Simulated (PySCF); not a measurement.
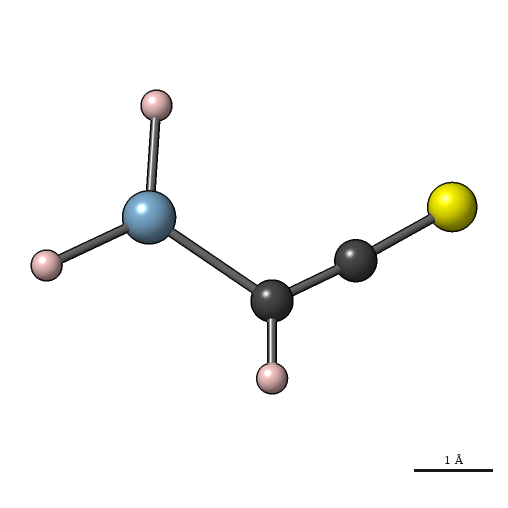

A ball-and-stick model of a molecule. Colours: aluminium light blue, carbon dark grey, sulfur yellow, hydrogen pink.

The geometry was computed by an optimisation with PBE0-D4/def2-TZVP. No frequency run is at hand to confirm it as a minimum.

> Give the formula.

C2H3AlS, 7 atoms: 2 carbon, 3 hydrogen, 1 aluminium and 1 sulfur.

> How many sets of symmetry-equivalent atoms are there?

7: 1 Al, 1 C, 1 C, 1 S, 1 H, 1 H, 1 H.

The PBE0-D4/def2-TZVP run behind this (7 atoms in its input) needed 39 s on 2 threads of Intel Xeon 6975P-C. The host was shared with other jobs, which can slow a run.
